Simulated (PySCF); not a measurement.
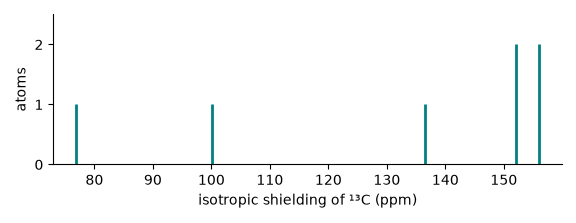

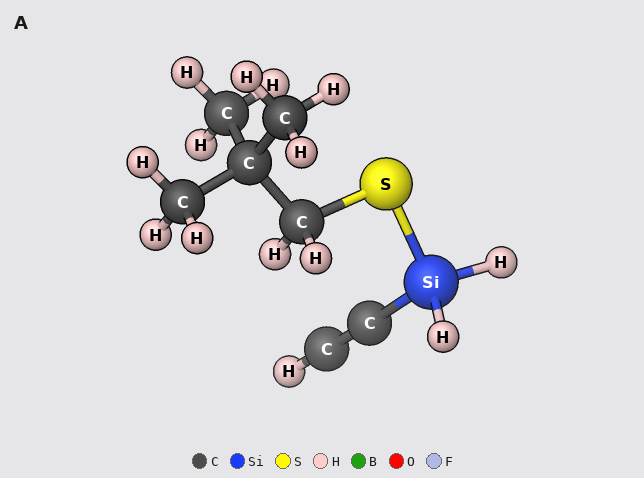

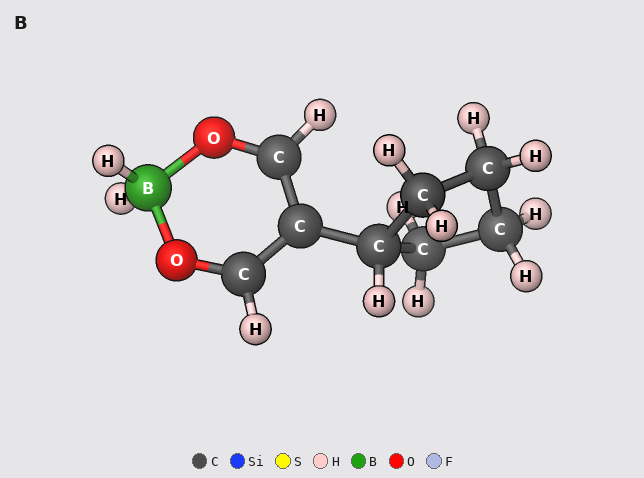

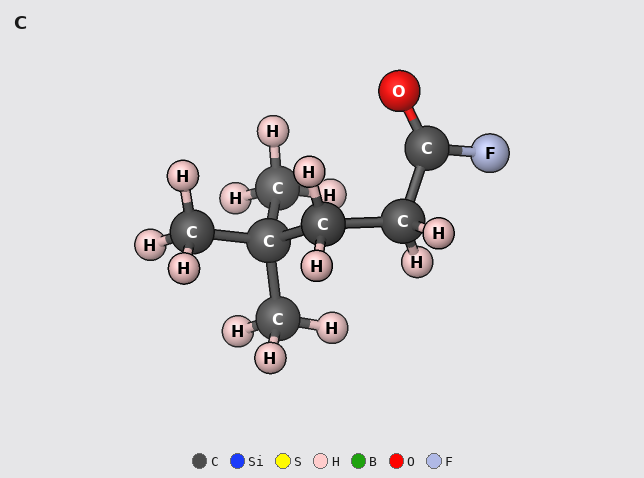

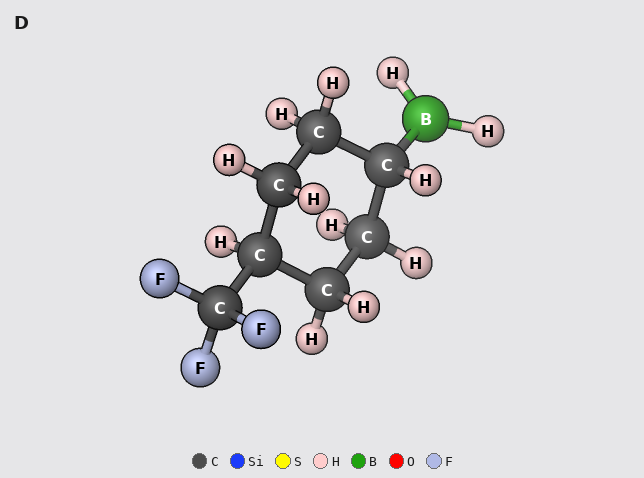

The sticks are computed shieldings of one of the molecules, for one fixed geometry (PBE0-D3(BJ)/def2-SVP) with near-equal lines merged to their mean. Low shielding means a high chemical shift. Method: GIAO PBE0/pcSseg-1 NMR shielding, non-relativistic, IEF-PCM chloroform (PySCF 2.14.0).

**Match the spectrum to a structure.**

A, `C#C[SiH2]SCC(C)(C)C`. Its 7 C atoms give lines at 76.9, 100.2, 136.6, 152.0 (2 atoms), 156.0 (2 atoms) ppm.

Time and hardware: 4 timed runs behind this (PBE0/pcSseg-1 NMR shielding; inputs of 22 to 24 atoms) took 34 to 59 s of wall time each, on one thread of Arm Neoverse V1 or Arm Neoverse V2. The hosts were shared, so the times are rough.
